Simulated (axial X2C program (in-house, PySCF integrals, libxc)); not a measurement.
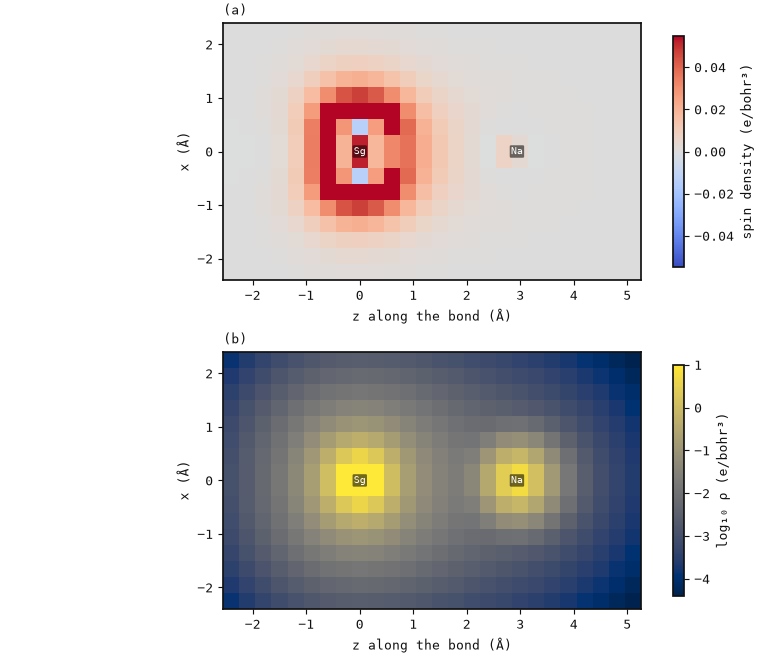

(a) spin density; (b) electron density on a logarithmic scale, in a plane that holds the axis, at 2.94 Å, on points 0.3 Å apart (one half computed, the other mirrored); the structure near the nuclei is finer than these points.

**Run report: SgNa, relativistic diatomic calculation**

System: SgNa, single determinant with Ω = 5/2.
Method: PBE0, two-component X2C with atomic mean-field Coulomb and Gaunt terms, Sg dyall-cv3z, Na dyall-cv3z (cores contracted) (axial X2C program (in-house, PySCF integrals, libxc)).

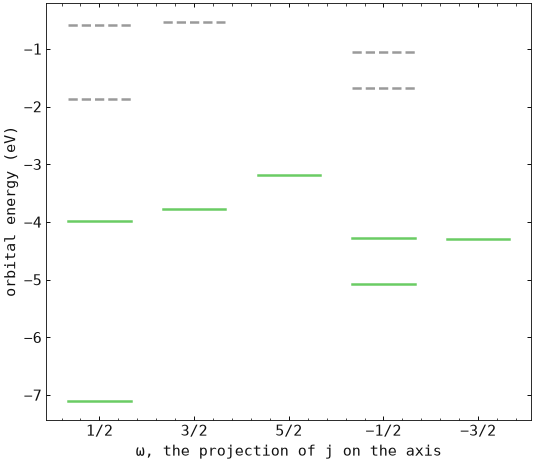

Orbital energies near the frontier at 2.94 Å, filled (solid) and empty (dashed). The highest filled spinor (5/2; 99 % Sg d) lies at −3.19 eV, the lowest empty one (1/2; 42 % Na s, 20 % Sg d) at −1.87 eV.

Input and output of the run follow.

Input:
```
{"zs": [106, 11], "q": 0, "bas": ["dyall-cv3z", "dyall-cv3z"], "levels": ["PBE0", "HF", "TPSS"], "cc": true, "r0": 2.98, "thr": -1.0, "nmax": 90, "npts": 10, "nst": 2, "ntry": 6}
```

The line is the task of a batch: nuclear charges, charge, bases, the levels to run, a first guess of the distance and further settings. This report covers PBE0 with spin-orbit coupling. The log is that of the reference distance 2.937 Å, started from orbitals converged before.

The run was one of a batch that the task file lists, launched with:
```bash
python <driver script> task.json out
```

Output:
```
two-component X2C + atomic mean field  PBE0
basis functions 294  fitting functions 1265  grid points 5088
iter        total energy     max residual
   1     -40829.211329697     1.57e-05
   2     -40829.211329707     1.26e-05
converged
one-electron -55459.58135460  Coulomb 15128.81992449  exact exchange -161.13324187  xc functional -496.41606723  nuclear repulsion 210.08533467  atomic mean-field constant -50.98592517
```

What the run reported:

```
   quantity                                                                 value
    outcome                           not converged in a step after the SCF shown
   hardware  1 thread of Arm Neoverse V1, 24 GiB of memory available, shared host
  wall time                                                                  10 s
peak memory                                                              0.67 GiB
```

Diagnosis:

The SCF whose log is shown converged, but a later step did not. The run therefore gave no full result.
